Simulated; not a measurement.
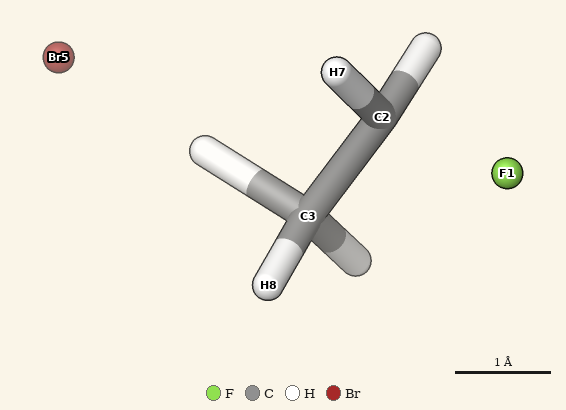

C₂H₅BrF (charge −1), before the constrained relaxation. Style: stick. Shown at a tilt.

The reaction that was planned forms H4–Br5 and breaks F1–C2, C3–H4 (atoms numbered from 1 in input order).

All numbers below come from RKS PBE0-D4/def2-SVPD.

Input
```yaml
crystal:
  periodic: [false, false, false]
  atoms:
    - {symbol: F, position_ang: [-0.227600, -1.354800, -1.909500]}
    - {symbol: C, position_ang: [0.169200, -0.162000, -0.901200]}
    - {symbol: C, position_ang: [-0.350800, -0.381900, 0.440700]}
    - {symbol: H, position_ang: [0.084900, 0.719400, 1.161500]}
    - {symbol: Br, position_ang: [0.702500, 2.315300, 2.187700]}
    - {symbol: H, position_ang: [-0.262100, 0.681800, -1.430600]}
    - {symbol: H, position_ang: [1.250700, -0.199300, -0.988800]}
    - {symbol: H, position_ang: [0.065500, -1.249400, 0.938600]}
    - {symbol: H, position_ang: [-1.432300, -0.369000, 0.501500]}
basis:
  gaussian: {orbitals: def2-SVPD}
total_charge: -1
hamiltonian: {xc: pbe0, dispersion: d4}
relax: {f_tol: 0.08, max_steps: 120, escape_saddle: false, constraints: [{distance: [3, 4]}, {distance: [0, 1]}, {distance: [2, 3]}]}
```

**Predict the outcome.**

Br5 moves most after the best rigid fit: 0.051 Å. Largest moves by element: Br 0.051 Å, H 0.032 Å, C 0.013 Å, F 0.008 Å. Among the contacts that change: C3–H8 1.083 → 1.098 Å, C2–H6 1.085 → 1.095 Å, C2–C3 1.456 → 1.460 Å. The optimiser took 3 steps. The run took of the order of 80 core-seconds on a shared host.

Final geometry:

```xyz
9

F    -0.2241   -1.3481   -1.9119
C     0.1682   -0.1612   -0.8949
C    -0.3586   -0.3900    0.4473
H     0.0735    0.7134    1.1671
Br    0.7265    2.3257    2.1445
H    -0.2567    0.7039   -1.4146
H     1.2605   -0.1793   -0.9697
H     0.0661   -1.2746    0.9393
H    -1.4554   -0.3896    0.4929
```

The end point in the same view:

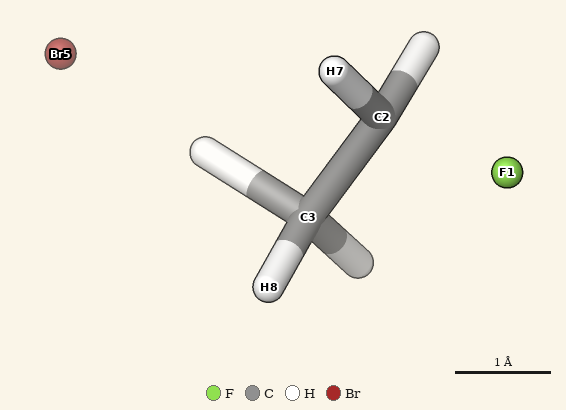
